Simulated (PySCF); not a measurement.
# C7H16N2Si: what the fields show

```xyz
26

C    -1.8195   -1.9693   -0.5496
C    -1.3930   -0.5079   -0.6687
C    -2.1205    0.3624    0.3597
C     0.0992   -0.3683   -0.5354
N     0.7425   -0.8780    0.4481
N     2.0697   -0.5559    0.3657
Si    3.1676   -1.3139    1.4912
C     2.3690    0.0295   -0.9415
C     0.9845    0.4775   -1.4336
C     0.7126    1.9695   -1.2476
H    -2.9095   -2.0723   -0.6648
H    -1.3307   -2.5925   -1.3134
H    -1.5329   -2.3649    0.4363
H    -1.6613   -0.1466   -1.6773
H    -1.8549    1.4250    0.2571
H    -3.2128    0.2722    0.2497
H    -1.8468    0.0453    1.3775
H     4.4761   -0.6176    1.3056
H     3.3722   -2.7786    1.2447
H     2.6675   -1.1320    2.8827
H     2.8021   -0.7261   -1.6247
H     3.0860    0.8606   -0.8558
H     0.8382    0.2136   -2.4936
H    -0.3158    2.2293   -1.5414
H     0.8498    2.2593   -0.1942
H     1.3982    2.5731   -1.8624
```

Geometry: PBE0-D3(BJ)/def2-SVP.

Computed with PBE0/pcSseg-1, SCF density, gas phase, non-relativistic in PySCF 2.14.0.

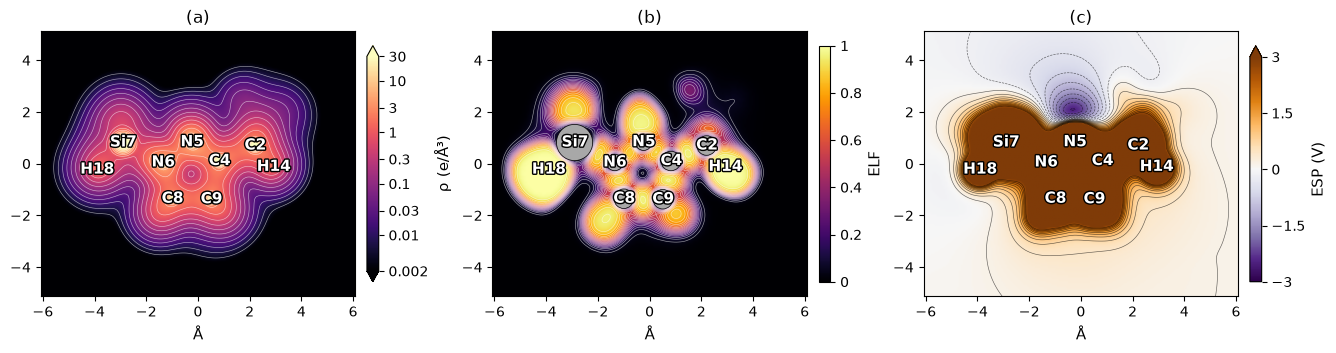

Figure 1. (a) electron density; (b) ELF; (c) molecular electrostatic potential on the plane of atoms C2, C4 and N5. Grey discs cover the atomic cores in the ELF map.

What do the fields say about this system?

Answer. The plane passes through C, N, Si and H nuclei. C–N (1.28 Å): ρ is about 2.8 e/Å³ halfway; the ELF peaks at about 0.90 between the atoms: a covalent bond. N–N (1.37 Å): ρ at the midpoint is about 2.4 e/Å³; the ELF peaks at about 0.90 between the atoms (localised, covalent bonding). C–C (1.50 Å): ρ is about 1.7 e/Å³ halfway; the ELF peaks at about 0.95 between the atoms (a covalent bond). Si–N (1.75 Å): ρ at the midpoint is about 1 e/Å³; the ELF peaks at about 0.90 between the atoms: a polar covalent bond. C–H (1.10 Å): the density is about 1.9 e/Å³ at the midpoint; the ELF climbs to about 1 towards the hydrogen, as it does in any bond to H: an ordinary covalent bond to hydrogen. The ELF also peaks beside N5, away from the bonds: lone-pair regions. In this plane, outside the dense part of the molecule, the potential is most negative (−2.4 V) near N5.

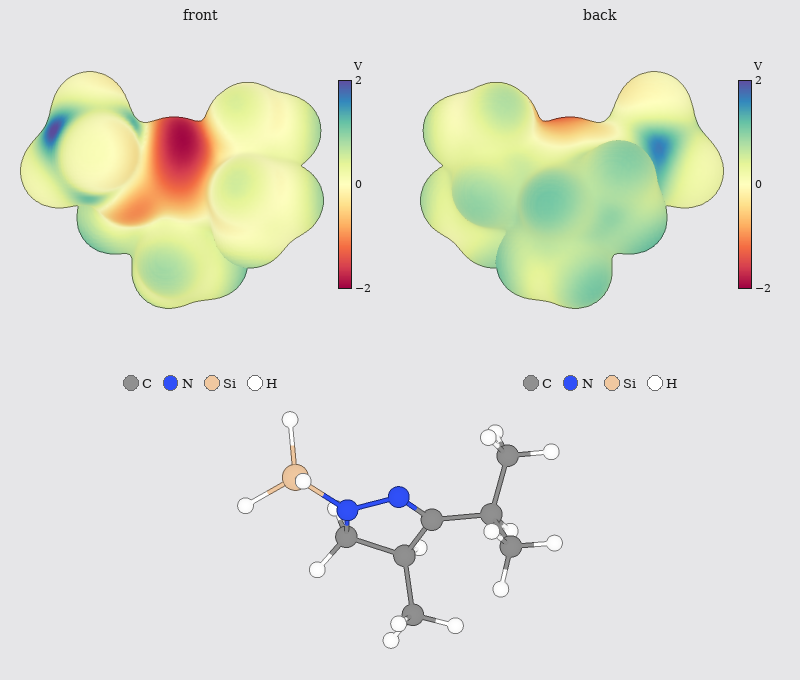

Figure 2. The molecular electrostatic potential painted on the density surface at 0.004 e/bohr³, seen from the front and from behind; red is negative and blue positive. The bare structure is drawn below in the same view.

Which sites attract a positive test charge, and which a negative one?

Answer. A positive charge is drawn to the negative regions and a negative charge to the positive ones. The most negative region (about −1.9 V, or −44 kcal/mol for a unit charge) lies over N5, the most positive (about +1.7 V, or +39 kcal/mol for a unit charge) over Si7. N5 is a likely acceptor of a hydrogen bond.

Run time: the PBE0/pcSseg-1 NMR shielding run behind this (26 atoms in its input) needed 82 s on one thread of Arm Neoverse V1, with a peak memory of 1.2 GiB. The host was shared with other jobs.
